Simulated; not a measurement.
# Calculations on C₂H₃OSi

### Relaxation

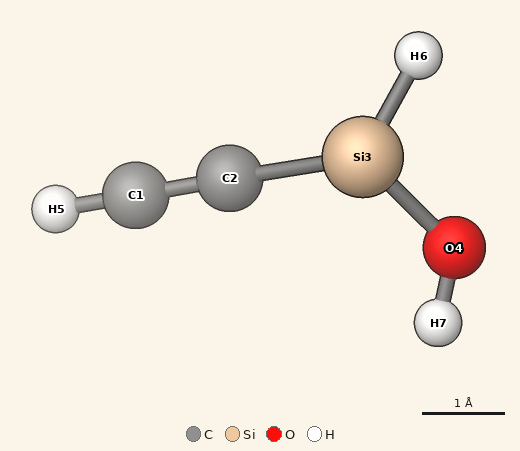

This is the input geometry for a relaxation of C$_{2}$H$_{3}$OSi (multiplicity 2). The picture is a ball-and-stick view, seen at a tilt.

The run was meant to prepare an end point of a later path (hydrogen shift) calculation, from a guessed geometry; whether the relaxed structure still is that end point isn't judged here.

Method: UKS r2SCAN-D4/def2-SVP.

Input
```yaml
crystal:
  periodic: [false, false, false]
  atoms:
    - { symbol: C, position_ang: [0.54007, -1.82991, 0.77447] }
    - { symbol: C, position_ang: [0.1742, -0.70597, 0.51931] }
    - { symbol: Si, position_ang: [-0.03636, 1.08184, 0.20406] }
    - { symbol: O, position_ang: [-0.40566, 1.46211, -1.34513] }
    - { symbol: H, position_ang: [0.77877, -2.83281, 0.98277] }
    - { symbol: H, position_ang: [-1.03961, 1.80372, 0.95546] }
    - { symbol: H, position_ang: [-0.01143, 1.02102, -2.09093] }
magnetization:
  spin_polarized: true
  initial_magnetization: 1
basis:
  gaussian: { orbitals: def2-SVP }
hamiltonian:
  xc: r2scan
  dispersion: d4
relax:
  f_tol: 0.02
  max_steps: 50
output:
  orbitals: {}
```

Run as
```bash
dft run input.yaml --threads 2 --pin off --max-ram 3072MiB --backend cpu --events-out ev --progress --plain --runs-dir out
```

Predict the outcome.

The energy falls by 0.113 eV in 6 geometry steps. The largest force component goes from 2 to 0.019 eV/Å. The largest move after the best rigid fit is that of H6, 0.12 Å. Largest moves by element: H 0.12 Å, O 0.09 Å, C 0.07 Å, Si 0.07 Å. Near-neighbour distances that change, for instance: Si3–H6 1.446 → 1.488 Å, Si3–O4 1.637 → 1.670 Å, C1–H5 1.052 → 1.076 Å, C1–C2 1.209 → 1.226 Å. Among the angles between lasting bonds that change: C2–Si3–H6 118.6° → 111.1°, Si3–O4–H7 122.7° → 115.8°, C1–C2–Si3 168.7° → 172.5°. Cost: 21 s on 2 threads of AMD EPYC 9R14 (Zen 4), with other jobs on the host, peak memory 0.21 GiB.

Step by step:

```tsv
step	E − E(0), eV	largest force component, eV/Å
0	0.0000	1.9536
1	-0.0891	0.3944
2	-0.1004	0.1804
3	-0.1063	0.3093
4	-0.1119	0.0670
5	-0.1120	0.0654
6	-0.1127	0.0187
```

Final geometry:

```xyz
7

C     0.5097   -1.8106    0.7667
C     0.2109   -0.6475    0.5176
Si   -0.0018    1.1291    0.1705
O    -0.4726    1.4357   -1.4020
H     0.7481   -2.8358    0.9889
H    -1.0448    1.7248    1.0480
H     0.0504    1.0044   -2.0897
```

The end point in the same view:

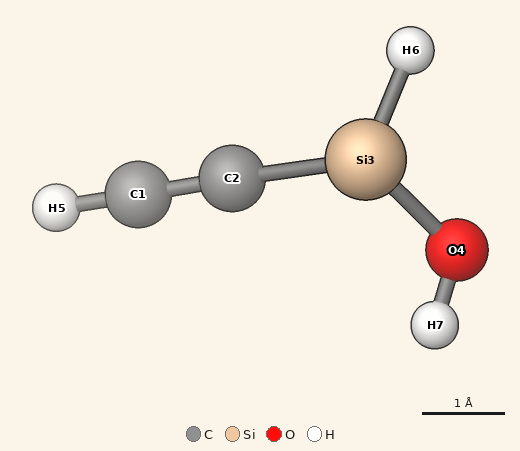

### Relaxation

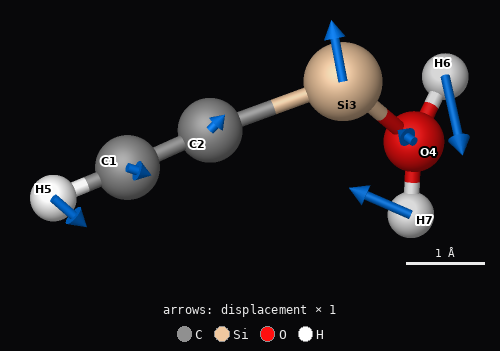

A relaxation of C2H3OSi (multiplicity 2). The starting structure is drawn; blue arrows show the displacements, at their true length. The two geometries are superimposed by the best rigid fit.

Style: ball-and-stick. Shown at a tilt.

The run was meant to prepare an end point of a later path (hydrogen shift) calculation, from a guessed geometry; whether the relaxed structure still is that end point isn't judged here.

These are results of UKS r2SCAN-D4/def2-SVP, not measurements. Settings: collinear spin; force threshold 0.02 eV/Å; at most 50 steps.

**Atoms of which element are displaced furthest, and by how much?**

Hydrogen: up to 1.15 Å, against 0.81 Å for silicon.

**What did the optimiser do to the structure, and how much energy did it gain?**

H6 moves most after the best rigid fit: 1.15 Å. Largest moves by element: H 1.15 Å, Si 0.81 Å, C 0.35 Å, O 0.33 Å. Near-neighbour distances that change, for instance: Si3–H6 1.966 → 2.621 Å, Si3–O4 1.637 → 2.125 Å, C1–C2 1.209 → 1.237 Å, C1–H5 1.052 → 1.076 Å. Among the angles between lasting bonds that change: H6–O4–H7 143.6° → 106.2°, C1–C2–Si3 168.7° → 177.6°, C2–C1–H5 175.4° → 179.1°. After 14 accepted moves (15 points after the start) the energy has fallen by 48.5 kcal/mol. Largest force component: 7.6 eV/Å at the start, 0.01 eV/Å at the end. The line search rejected the trial step at point 11 of the run, counted from 0. The forces were under the threshold at step 12 (counted from 0), but the run went on from there.

### Path

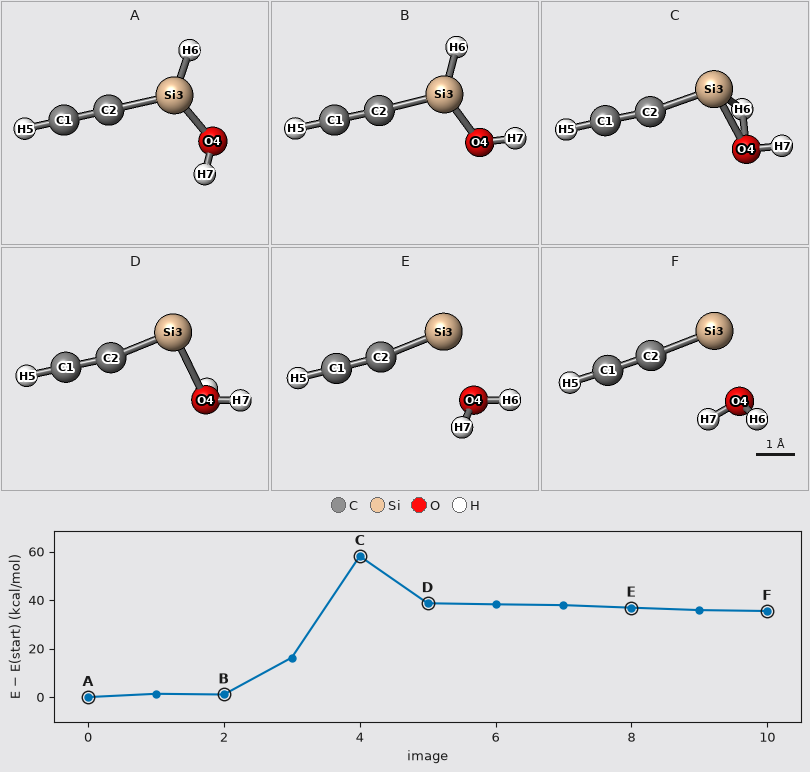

A search for the minimum-energy path of C2H3OSi (multiplicity 2) by the nudged elastic band. Images are numbered from 0 (start) to 10 (end). Frames A to F are images 0, 2, 4, 5, 8, 10. The picture is a ball-and-stick view, seen face on.

Theory: UKS r2SCAN-D4/def2-SVP. Run with 9 movable images; climbing image; force threshold 0.03 eV/Å; iteration limit 53; starting path through a guess of the saddle point.

**What happens along the path, and what is the barrier?**

The path has more than one stage, and so few images may leave a stage unresolved. Breaking: Si3–H6 (1.49 → 1.67 at the top → 2.62 Å). Forming: O4–H6 (2.53 → 1.33 at the top → 0.97 Å). The highest point, image 4, lies 58.2 kcal/mol above the start and 22.6 kcal/mol above the end; the end is at +35.5 kcal/mol relative to the start. The band converged in 23 iterations. The largest component of the band force went from 14 to 0.019 eV/Å. The climbing image converged on the top of the path. Its vibrational analysis gives one imaginary mode (1337i cm⁻¹), as a transition state must have.
